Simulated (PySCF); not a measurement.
**1-chloro-3-methoxypropane: runs on many settings**

Aim: see how 1-chloro-3-methoxypropane (`COCCCCl`) answers to the choice of functional, basis, grid and SCF options.

Computed with PySCF 2.14.0, with density-fitted response routines of our own, on a single molecule, in the gas phase or a continuum. Atoms are numbered from 0 throughout.

### Step 1. Starting geometry

15 atoms, charge 0, multiplicity 1; geometry from: GFN2-xTB.

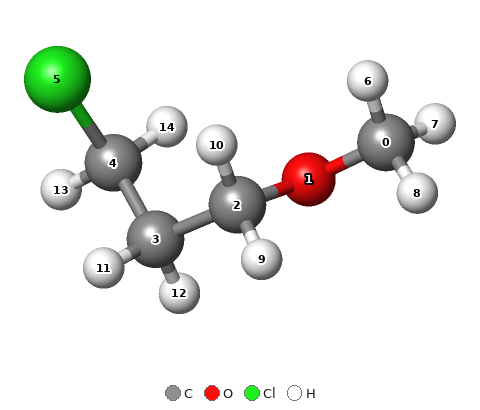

As it starts; carbon grey, oxygen red, chlorine green, hydrogen white, atoms numbered; sticks join atoms by distance.

### Step 2. Excited states and response: PW91/ANO-RCC-VDZP

Job settings and geometry (Å):

```
{"job": {"kind": "uv", "xc": "PW91", "basis": "ANO-RCC-VDZP", "nstates": 6, "ntriplets": 5, "tda": false}, "charge": 0, "multiplicity": 1}
C      2.277794     0.489869     0.259856
O      0.968713     0.542726    -0.240780
C      0.262927    -0.666003    -0.066786
C     -1.161384    -0.475044    -0.578573
C     -1.930930     0.529906     0.261863
Cl    -2.264467    -0.125358     1.887706
H      2.284747     0.257054     1.332180
H      2.713406     1.473860     0.098897
H      2.875069    -0.266289    -0.265575
H      0.758176    -1.475786    -0.625342
H      0.246865    -0.946956     0.997311
H     -1.676233    -1.436457    -0.580918
H     -1.114781    -0.095709    -1.600940
H     -2.897693     0.763260    -0.183210
H     -1.346624     1.438916     0.397500
```

Method: TDDFT PW91/ANO-RCC-VDZP, vertical, gas phase, core orbitals frozen in the response.

Started as:

```console
> OMP_NUM_THREADS=1 python probes_run.py task.json out
```

One launch serves the whole session: the jobs run in the order shown.

Output:

```text
coarse grid: 12640 points
cycle   1  E = -692.7523494495  dE =  4.326e-01  |g| = 6.629e-01  |ddm| = 5.130e+00
cycle   2  E = -692.4407569662  dE =  3.116e-01  |g| = 1.387e+00  |ddm| = 3.104e+00
cycle   3  E = -692.8489333577  dE = -4.082e-01  |g| = 1.778e-01  |ddm| = 2.440e+00
cycle   4  E = -692.8555825783  dE = -6.649e-03  |g| = 5.841e-02  |ddm| = 2.246e-01
cycle   5  E = -692.8562982235  dE = -7.156e-04  |g| = 1.643e-02  |ddm| = 6.646e-02
cycle   6  E = -692.8563638976  dE = -6.567e-05  |g| = 4.983e-03  |ddm| = 2.285e-02
cycle   7  E = -692.8563707133  dE = -6.816e-06  |g| = 1.376e-03  |ddm| = 6.853e-03
final grid: 116136 points
cycle   8  E = -692.8559996236  dE = -4.088e-05  |g| = 1.239e-02  |ddm| = 5.980e-02
cycle   9  E = -692.8559306485  dE =  6.898e-05  |g| = 2.235e-02  |ddm| = 2.757e-02
cycle  10  E = -692.8560315624  dE = -1.009e-04  |g| = 2.868e-03  |ddm| = 1.891e-02
cycle  11  E = -692.8560334340  dE = -1.872e-06  |g| = 3.245e-04  |ddm| = 3.962e-03
cycle  12  E = -692.8560334593  dE = -2.531e-08  |g| = 1.024e-04  |ddm| = 5.316e-04
cycle  13  E = -692.8560334620  dE = -2.640e-09  |g| = 4.090e-05  |ddm| = 1.600e-04
cycle  14  E = -692.8560334624  dE = -4.219e-10  |g| = 9.003e-06  |ddm| = 4.855e-05
converged SCF energy = -692.8560334624

Static polarisability (au): isotropic 63.694, principal 56.170 62.487 72.426

Singlet excitations
state   eV       nm        f      main configurations
  1   5.6016    221.3   0.01439   H->L 1.00
  2   5.7720    214.8   0.01083   H->L+1 1.00
  3   6.1839    200.5   0.00522   H->L+2 1.00
  4   6.4809    191.3   0.01455   H->L+3 1.00
  5   6.5906    188.1   0.00708   H-1->L 0.97
  6   6.6294    187.0   0.00446   H-2->L 0.97

Triplet excitations (Tamm-Dancoff, eV): 5.5037 5.7179 6.1313 6.3949 6.4201
```

It took 57 s on 1 thread, shared host.

The orbitals next to the gap, with their largest atomic shares:

```csv
orbital,eV,atoms
HOMO−3,-7.72,"O1 46 %, C2 13 %, C0 12 %"
HOMO−2,-6.94,"Cl5 74 %, C4 8 %, C3 6 %"
HOMO−1,-6.92,"Cl5 78 %, C4 9 %, H14 5 %"
HOMO,-5.93,"O1 60 %, C2 10 %, C0 9 %"
LUMO,-0.35,"H9 11 %, H13 10 %, H8 10 %"
LUMO+1,-0.17,"Cl5 31 %, C4 24 %, H13 8 %"
LUMO+2,0.25,"Cl5 15 %, C4 12 %, H7 12 %"
```

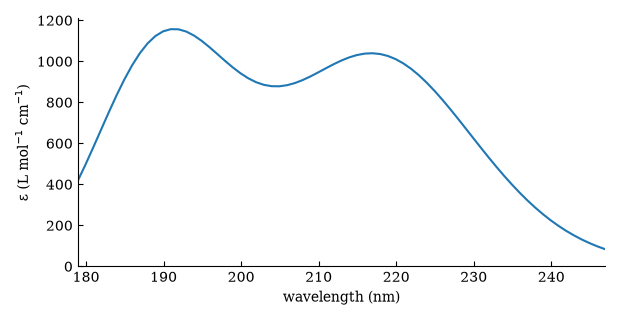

Absorption spectrum: each of the 6 states is a Gaussian band of 0.4 eV half-width at 1/e. Beyond the last state computed it falls off for lack of states.

Further results of this job:

```csv
property,computed
dipole moment (D),1.71
polarisability (Å³),9.44
HOMO–LUMO gap (eV),5.58
−ε(HOMO) (eV),5.93
```

### Step 3. Spin-spin couplings: revPBE/Sadlej pVTZ in acetonitrile

Settings changed since step 2:

```diff
@@ -1,2 +1,2 @@
-{"job": {"kind": "uv", "xc": "PW91", "basis": "ANO-RCC-VDZP", "nstates": 6, "ntriplets": 5, "tda": false}, "charge": 0, "multiplicity": 1}
+{"job": {"kind": "j", "xc": "revPBE", "basis": "Sadlej pVTZ", "solvent": "acetonitrile"}, "charge": 0, "multiplicity": 1}
 C      2.277794     0.489869     0.259856
```

Method: revPBE/Sadlej pVTZ indirect spin-spin coupling, non-relativistic, IEF-PCM acetonitrile.

Output:

```text
coarse grid: 12640 points
cycle   1  E = -693.0555084419  dE =  3.832e-01  |g| = 6.142e-01  |ddm| = 2.031e+01
cycle   2  E = -692.8290477882  dE =  2.265e-01  |g| = 1.211e+00  |ddm| = 4.278e+00
cycle   3  E = -693.1345355237  dE = -3.055e-01  |g| = 1.540e-01  |ddm| = 2.139e+00
cycle   4  E = -693.1387448877  dE = -4.209e-03  |g| = 6.813e-02  |ddm| = 6.083e-01
cycle   5  E = -693.1397429530  dE = -9.981e-04  |g| = 1.479e-02  |ddm| = 2.562e-01
cycle   6  E = -693.1397926436  dE = -4.969e-05  |g| = 4.554e-03  |ddm| = 5.190e-02
cycle   7  E = -693.1397973252  dE = -4.682e-06  |g| = 1.319e-03  |ddm| = 1.739e-02
final grid: 116136 points
cycle   8  E = -693.1629216272  dE = -4.838e-05  |g| = 1.701e-02  |ddm| = 7.956e-01
cycle   9  E = -693.1628006037  dE =  1.210e-04  |g| = 3.026e-02  |ddm| = 1.444e-01
cycle  10  E = -693.1629775714  dE = -1.770e-04  |g| = 3.729e-03  |ddm| = 6.905e-02
cycle  11  E = -693.1629805959  dE = -3.025e-06  |g| = 4.228e-04  |ddm| = 9.237e-03
cycle  12  E = -693.1629806354  dE = -3.945e-08  |g| = 1.616e-04  |ddm| = 1.899e-03
cycle  13  E = -693.1629806414  dE = -5.975e-09  |g| = 5.090e-05  |ddm| = 3.901e-04
cycle  14  E = -693.1629806420  dE = -6.343e-10  |g| = 1.105e-05  |ddm| = 2.239e-04
converged SCF energy = -693.1629806420

Indirect spin-spin couplings (Hz)
  i      j    bonds     total        FC       PSO       DSO        SD
  0 C    1 O    1     28.102    28.664    -0.448    -0.114         -
  0 C    2 C    2     -1.433    -1.137    -0.267    -0.029         -
  0 C    3 C    3      5.378     5.449     0.015    -0.086         -
  0 C    4 C    4     -0.219    -0.207     0.033    -0.045         -
  0 C    6 H    1    121.010   120.195    -0.001     0.815         -
  0 C    7 H    1    126.653   125.853     0.031     0.770         -
  0 C    8 H    1    121.723   120.907     0.013     0.803         -
  0 C    9 H    3      1.586     1.614     0.018    -0.045         -
  0 C   10 H    3      2.325     2.317    -0.022     0.030         -
  0 C   11 H    4      0.646     0.731     0.270    -0.354         -
  0 C   12 H    4     -0.429    -0.346     0.229    -0.312         -
  1 O    2 C    1     28.425    28.571    -0.005    -0.141         -
  1 O    3 C    2     -8.480    -8.591     0.136    -0.025         -
  1 O    4 C    3     -1.557    -1.606     0.078    -0.028         -
  1 O    6 H    2     -1.807    -1.272    -0.669     0.134         -
  1 O    7 H    2    -12.142   -11.546    -0.671     0.074         -
  1 O    8 H    2     -1.929    -1.416    -0.652     0.139         -
  1 O    9 H    2     -2.365    -1.986    -0.471     0.092         -
  1 O   10 H    2     -2.108    -1.676    -0.499     0.067         -
  1 O   11 H    3     -9.222    -9.332    -0.114     0.223         -
  1 O   12 H    3     -3.111    -2.875    -0.135    -0.101         -
  2 C    3 C    1     30.974    31.564    -0.849     0.260         -
  2 C    4 C    2     -2.319    -2.282    -0.090     0.053         -
  2 C    6 H    3      2.455     2.468    -0.043     0.029         -
  2 C    7 H    3     11.578    11.786     0.376    -0.584         -
  2 C    8 H    3      1.829     1.854    -0.024    -0.001         -
  2 C    9 H    1    124.000   123.078    -0.172     1.094         -
  2 C   10 H    1    122.530   121.576    -0.228     1.182         -
  2 C   11 H    2      1.009     0.990    -0.003     0.022         -
  2 C   12 H    2     -5.662    -5.588    -0.078     0.003         -
  2 C   13 H    3      6.244     6.381     0.232    -0.369         -
  2 C   14 H    3      3.312     3.257    -0.105     0.161         -
  3 C    4 C    1     26.705    27.558    -1.105     0.251         -
  3 C    6 H    4     -0.303    -0.243     0.177    -0.237         -
  3 C    7 H    4      0.367     0.444     0.233    -0.310         -
  3 C    8 H    4     -0.345    -0.277     0.175    -0.243         -
  3 C    9 H    2     -0.734    -0.627    -0.065    -0.043         -
  3 C   10 H    2     -2.698    -2.657    -0.053     0.013         -
  3 C   11 H    1    115.075   113.613     0.459     1.003         -
  3 C   12 H    1    111.334   109.832     0.501     1.002         -
  3 C   13 H    2     -1.278    -1.161    -0.047    -0.070         -
  3 C   14 H    2     -2.660    -2.596    -0.053    -0.011         -
  4 C    8 H    5      0.234     0.291     0.178    -0.235         -
  4 C    9 H    3      7.406     7.520     0.255    -0.369         -
  4 C   10 H    3      4.807     4.716    -0.067     0.159         -
  4 C   11 H    2     -6.210    -6.098    -0.089    -0.023         -
  4 C   12 H    2      4.817     4.727     0.082     0.008         -
  4 C   13 H    1    133.260   132.567    -0.287     0.980         -
  4 C   14 H    1    132.418   131.741    -0.379     1.056         -
  6 H    7 H    2    -10.844   -10.235     1.913    -2.523         -
  6 H    8 H    2     -8.603    -8.092     1.819    -2.330         -
  6 H    9 H    4      0.720     0.881     0.541    -0.702         -
  6 H   10 H    4      0.662     0.120    -1.277     1.819         -
  6 H   11 H    5     -0.383    -0.150     0.777    -1.011         -
  6 H   12 H    5     -0.241     0.079     1.034    -1.354         -
  6 H   13 H    6     -0.274     0.008     0.734    -1.016         -
  7 H    8 H    2    -10.591    -9.975     1.942    -2.557         -
  7 H    9 H    4     -0.947    -0.451     1.355    -1.852         -
  7 H   10 H    4     -0.775    -0.333     1.277    -1.719         -
  7 H   11 H    5     -0.302     0.038     1.073    -1.413         -
  7 H   12 H    5     -0.272    -0.077     0.693    -0.888         -
  8 H    9 H    4      0.670     0.283    -1.019     1.405         -
  8 H   10 H    4      0.842     0.932     0.429    -0.519         -
  8 H   11 H    5     -0.326    -0.125     0.708    -0.908         -
  8 H   12 H    5     -0.162    -0.013     0.549    -0.698         -
  8 H   13 H    6     -0.157     0.123     0.842    -1.123         -
  9 H   10 H    2     -9.086    -8.792     1.254    -1.549         -
  9 H   11 H    3      2.449     2.290     0.007     0.152         -
  9 H   12 H    3      2.613     2.657     0.273    -0.317         -
  9 H   13 H    4      0.287     0.706     1.228    -1.647         -
  9 H   14 H    4     -0.834    -0.416     1.213    -1.631         -
 10 H   11 H    3      1.207     1.111     0.235    -0.140         -
 10 H   12 H    3      8.345     9.115     1.810    -2.580         -
 10 H   13 H    4     -0.951    -0.441     1.116    -1.626         -
 11 H   12 H    2    -14.007   -13.685     1.653    -1.974         -
 11 H   13 H    3      2.652     2.619     0.414    -0.382         -
 11 H   14 H    3      9.255    10.048     1.810    -2.602         -
 12 H   13 H    3      2.600     2.407     0.124     0.069         -
 12 H   14 H    3      1.110     1.052     0.337    -0.279         -
 13 H   14 H    2    -10.115    -9.832     1.673    -1.956         -
```

It took 24 s on 1 thread, shared host.

This basis has no tight s functions, so the Fermi-contact terms are rough.

A choice of the couplings up to four bonds, sorted by the number of bonds, with means over like pairs; isotopes 13C, 1H, 17O:

```csv
pair,bonds,J (Hz),Fermi contact (Hz),dihedral (°)
C4–H13,1,132.8,132.2,–
C2–H9,1,123.3,122.3,–
C0–H6,1,123.1,122.3,–
C3–H11,1,113.2,111.7,–
C2–C3,1,31.0,31.6,–
O1–C2,1,28.4,28.6,–
C0–O1,1,28.1,28.7,–
C3–C4,1,26.7,27.6,–
H11–H12,2,-14.0,-13.7,–
H13–H14,2,-10.1,-9.8,–
H6–H7,2,-10.0,-9.4,–
H9–H10,2,-9.1,-8.8,–
O1–C3,2,-8.5,-8.6,–
O1–H6,2,-5.3,-4.7,–
C2–H11,2,-2.3,-2.3,–
C2–C4,2,-2.3,-2.3,–
O1–H9,2,-2.2,-1.8,–
O1–H11,3,-6.2,-6.1,–
C4–H9,3,6.1,6.1,–
H11–H14,3,5.9,6.2,–
H9–H11,3,5.4,5.7,–
C0–C3,3,5.4,5.4,177
C2–H6,3,5.3,5.4,–
C2–H13,3,4.8,4.8,–
C0–H9,3,2.0,2.0,-62
H9–H12,3,1.9,1.9,-67
```

Where two rows join the same classes of atoms, they are the two kinds of pair (J and J′ of an AA′XX′ pattern), each a mean over its own pairs alone.

The spin-dipole term was not solved, so all couplings lack that part.

The response was solved for the nuclei of C, H alone, so couplings that need other nuclei can be missing.

Quadrupole couplings from the field gradients of the same density:

```csv
atom,isotope,eQq/h (MHz),η
Cl5,35Cl,-64.8,0.01
O1,17O,11.1,0.90
```

(Part 1 of 2 ends here.)
